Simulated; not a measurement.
A series of calculations on CH5BN

Part 1: Relaxation

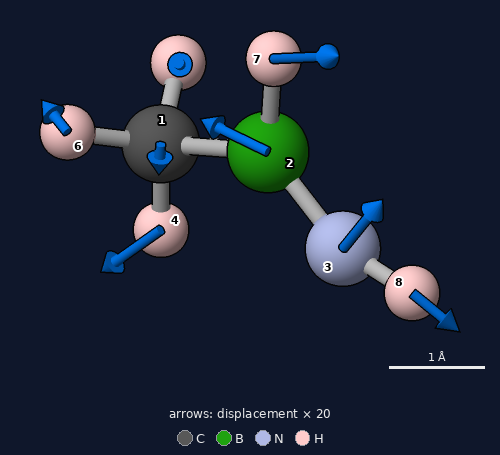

A relaxation of CH₅BN (multiplicity 2). The starting structure is drawn; blue arrows show the displacements, magnified 20 times. The two geometries are superimposed by the best rigid fit.

The picture is a ball-and-stick view, seen from a free direction.

The run was meant to prepare an end point of a later path (torsion) calculation, from a guessed geometry; whether the relaxed structure still is that end point isn't judged here.

Computed with UKS PBE0/def2-SVP. (collinear spin; force threshold 0.015 eV/Å; at most 40 steps)

What did the optimiser do to the structure, and how much energy did it gain?

An H atom moves most after the best rigid fit: 0.074 Å. Largest moves by element: H 0.074 Å, B 0.045 Å, N 0.044 Å, C 0.021 Å. Some distances before and after: B–H 1.189 → 1.232 Å, B–N 1.306 → 1.344 Å, B–C 1.615 → 1.583 Å, C–H 1.086 → 1.102 Å. Among the angles between lasting bonds that change: N–B–H 121.3° → 113.6°, C–B–H 113.2° → 119.5°, B–N–H 152.8° → 158.8°. After 4 geometry steps the energy has fallen by 0.118 eV. Largest force component: 2.1 eV/Å at the start, 0.015 eV/Å at the end.

Part 2: Relaxation

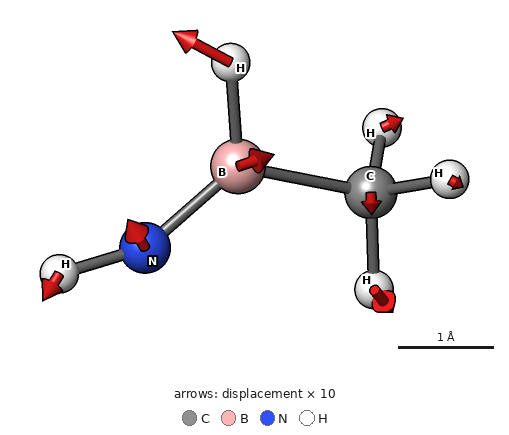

This is a relaxation of CH5BN (multiplicity 2). The starting structure is drawn; red arrows show the displacements, magnified 10 times. The two geometries are superimposed by the best rigid fit.

Style: ball-and-stick. Shown at a tilt.

The run was meant to prepare an end point of a later path (torsion) calculation, from a guessed geometry; whether the relaxed structure still is that end point isn't judged here.

The calculation used UKS PBE0/def2-SVP. Set-up: collinear spin; force threshold 0.015 eV/Å; at most 40 steps.

### Which element moves most?

Hydrogen: up to 0.073 Å, against 0.046 Å for nitrogen.

### What happened in the run?

After 5 geometry steps the energy has fallen by 11.7 kJ/mol. The largest force component goes from 2.1 to 0.0033 eV/Å. The largest move after the best rigid fit is that of an H atom, 0.073 Å. By element the largest moves are H 0.073 Å, N 0.046 Å, B 0.045 Å, C 0.025 Å. Near-neighbour distances that change, for instance: B–H 1.189 → 1.232 Å, B–N 1.306 → 1.344 Å, B–C 1.615 → 1.583 Å, C–H 1.084 → 1.102 Å. Among the angles between lasting bonds that change: N–B–H 121.3° → 113.7°, B–N–H 152.8° → 159.3°, C–B–H 113.2° → 119.5°.

Part 3: Path

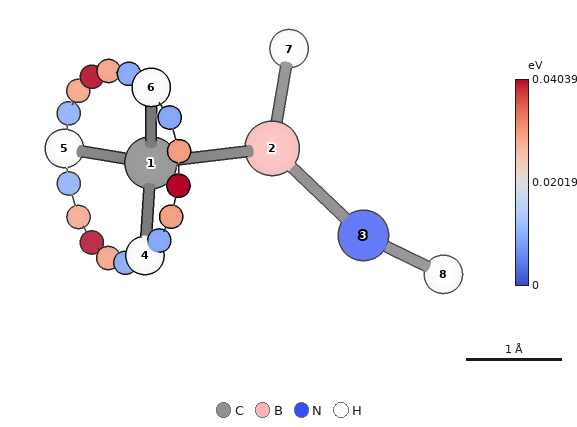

NEB run on CH₅BN (multiplicity 2). Images are numbered from 0 (start) to 6 (end). The start is drawn whole; smaller spheres mark the moving atoms (H) in the later images, joined by lines and coloured by the energy of the image relative to the start. A ball-and-stick model, seen at a tilt.

Level of theory: UKS PBE0/def2-SVP. Set-up: 5 movable images; climbing image; force threshold 0.05 eV/Å; iteration limit 60; starting path by image-dependent pair potential.

Describe the path and its energy.

Answer. The motion is a rotation about the C1–B2 bond by about 120°. No bond forms or breaks between the ends. Bond angles that change up to the highest image, for instance: B2–C1–H4 113.4° → 110.2°, B2–C1–H6 109.5° → 112.4°. The barrier is about 0.040 eV in both directions, with image 3 at the top; the ends have the same energy. The band converged in 4 iterations. The largest component of the band force went from 0.39 to 0.049 eV/Å. The climbing image converged on the top of the path. Its vibrational analysis gives one imaginary mode (157i cm⁻¹), as a transition state must have.

Cost: 88 s on 1 thread of Intel(R) Xeon(R) Platinum 8259CL CPU @ 2.50GHz (Skylake/Cascade Lake) (shared host), peak memory 0.23 GiB.
